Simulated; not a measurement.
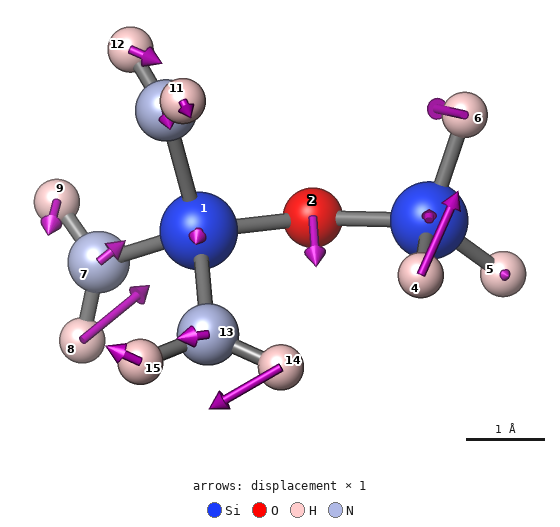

A relaxation of Si2N3H9O. The starting structure is drawn; purple arrows show the displacements, at their true length. The two geometries are superimposed by the best rigid fit.

Style: ball-and-stick. Shown face on.

The run prepares the start of a later molecular dynamics calculation, from a guessed geometry.

Method: RKS B3LYP/6-31G* in the program.

The input:
```yaml
crystal:
  periodic: [false, false, false]
  atoms:
    - { symbol: Si, position_ang: [0.0, 0.0, 0.0] }
    - { symbol: O, position_ang: [0.0, 0.0, 1.68] }
    - { symbol: Si, position_ang: [-1.3147, -0.4067, 2.6436] }
    - { symbol: H, position_ang: [-2.239, -1.2403, 1.8804] }
    - { symbol: H, position_ang: [-0.8506, -1.1432, 3.8157] }
    - { symbol: H, position_ang: [-1.9987, 0.8095, 3.0733] }
    - { symbol: "N", position_ang: [1.7163, 0.0, -0.6061] }
    - { symbol: H, position_ang: [2.2145, -0.918, -0.7868] }
    - { symbol: H, position_ang: [2.2175, 0.918, -0.7783] }
    - { symbol: "N", position_ang: [-0.8572, 1.4851, -0.6061] }
    - { symbol: H, position_ang: [-1.8773, 1.43, -0.8888] }
    - { symbol: H, position_ang: [-0.3367, 2.4058, -0.6766] }
    - { symbol: "N", position_ang: [-0.8572, -1.4851, -0.6061] }
    - { symbol: H, position_ang: [-1.3922, -2.1014, 0.0704] }
    - { symbol: H, position_ang: [-0.8219, -1.7344, -1.6357] }
basis:
  gaussian: { orbitals: "6-31G*" }
hamiltonian:
  xc: b3lyp
relax:
  f_tol: 0.02
  max_steps: 40
```

Command:
```bash
dft run input.yaml --threads 2 --pin off --max-ram 3072MiB --backend cpu --events-out ev --progress --plain --runs-dir out
```

Q: Atoms of which element are displaced furthest, and by how much?

A: Hydrogen: up to 1.28 Å, against 0.80 Å for oxygen.

Q: What did the optimiser do to the structure, and how much energy did it gain?

A: The largest move after the best rigid fit is that of H8, 1.28 Å. By element the largest moves are H 1.28 Å, O 0.80 Å, N 0.46 Å, Si 0.28 Å. Near-neighbour distances that change, for instance: Si1–N10 1.819 → 1.715 Å, Si1–N13 1.819 → 1.730 Å, N10–H11 1.060 → 1.011 Å, O2–Si3 1.680 → 1.650 Å. Bond angles that change, for instance: N7–Si1–N13 109.5° → 122.9°, Si1–O2–Si3 125.0° → 136.3°, H14–N13–H15 120.0° → 110.9°. Among other motions, groups turn about Si1–O2 by about 70°, O2–Si3 by about 35°. The energy falls by 27.3 kcal/mol in 19 accepted moves (21 points after the start). Largest force component: 2.1 eV/Å at the start, 0.012 eV/Å at the end. The line search rejected the trial steps at points 5, 14 of the run, counted from 0.

Time and hardware: the B3LYP/6-31G* relaxation behind this (15 atoms in its input) took 1.8 min (wall time) on 2 threads of Arm Neoverse V2, with a peak memory of 0.3 GiB. The host was shared, so the time is rough. The program was a development build.
